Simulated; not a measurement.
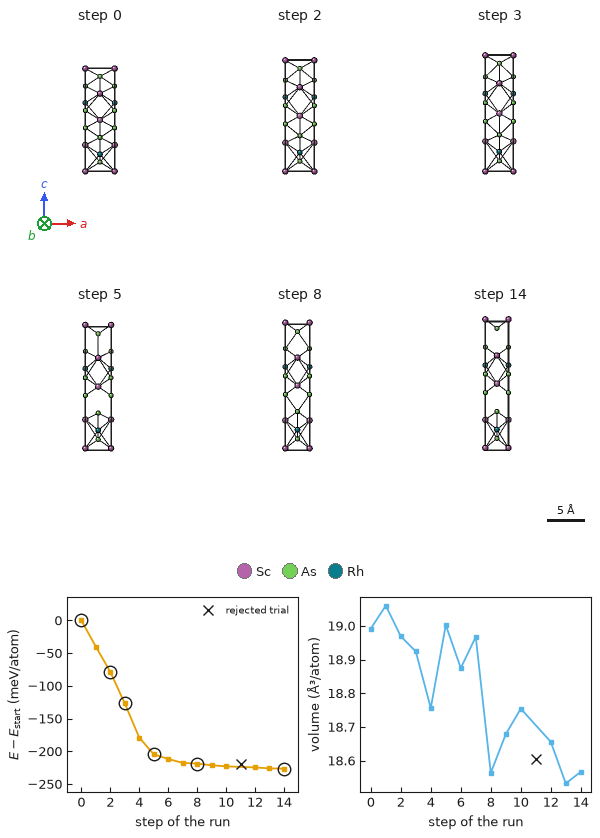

Frames of a relaxation of crystalline Sc₂As₃Rh (built on the Er2CuSi3-44 type type), marked on the history of the run. The picture is a ball-and-stick view of the conventional cell (2 times the calculation's cell), seen along the b axis. Lengths and directions refer to the drawn axes.

The calculation used DFT, PBEsol, plane waves, PAW. (plane-wave cutoff 420 eV; k-point mesh 8 × 8 × 8; occupations fermi dirac; smearing width 0.03 eV; no spin polarisation; cell and atoms relaxed; force threshold 0.01 eV/Å; at most 120 steps)

What happens along the run?

The run was cut off at its time limit before the relaxation converged, so the last structure is only a point on the way. The largest move relative to the cell is that of an As atom, 0.46 Å along −c. Largest moves by element: As 0.46 Å, Sc 0.33 Å, Rh 0.06 Å. The volume changes by −2.2 %, with a 3.982 → 3.146 Å (−21.0 %), b 4.099 → 4.055 Å (−1.1 %), c 13.963 → 17.466 Å (+25.1 %). Some distances before and after: As–Sc 3.146 → 4.287 Å, As–Sc 3.101 → 4.201 Å, As–As 3.982 → 3.146 Å, Sc–Sc 3.982 → 3.146 Å. Near contacts open, among them: As–Sc (3.10 → 4.20 Å), As–Sc (3.15 → 4.29 Å). Bond angles that change, for instance: Sc–As–Sc 81.4° → 67.2°, Sc–As–Sc 82.1° → 68.3°, Sc–As–Sc 138.7° → 129.0°. The space group stays Imm2 (No. 44). The energy falls by 226 meV per atom in 13 accepted moves (14 points after the start). The largest force component goes from 1.1 to 0.054 eV/Å. Pressure: 1.21 GPa at the start and 0.11 GPa at the end. The line search rejected the trial step at point 11 of the run, counted from 0. The run took 9.3 min on 2 threads of Arm Neoverse V2 (shared host), peak memory 0.82 GiB. From step 0 to 2: an As atom moves most (0.13 Å), volume −0.1 %, energy −78.6 meV per atom. From step 2 to 3: an As atom moves most (0.09 Å), volume −0.2 %, energy −48.2 meV per atom. From step 3 to 5: a Sc atom moves most (0.29 Å), volume +0.4 %, energy −77.6 meV per atom. From step 5 to 8: a Sc atom moves most (0.20 Å), volume −2.3 %, energy −14.4 meV per atom. From step 8 to 14: an As atom moves most (0.11 Å), energy −7.6 meV per atom.

```tsv
step	E − E(0), meV/atom	largest force component, eV/Å	pressure, GPa	volume, Å³/atom	note
0	0.00	1.1351	1.21	18.992	
1	-39.90	0.4040	1.27	19.060	
2	-78.59	0.4409	1.66	18.969	
3	-126.75	0.6223	1.29	18.924	
4	-178.94	0.9834	2.13	18.756	
5	-204.37	0.7918	1.24	19.002	
6	-211.64	0.5788	0.85	18.875	
7	-217.57	0.1462	-0.72	18.967	
8	-218.73	0.3995	0.61	18.564	
9	-221.19	0.1084	0.05	18.678	
10	-222.95	0.0807	-0.37	18.754	
11	-219.20	0.5510	0.24	18.605	rejected
12	-224.51	0.0616	-0.02	18.656	
13	-226.01	0.1637	0.33	18.532	
14	-226.37	0.0538	0.11	18.567
```
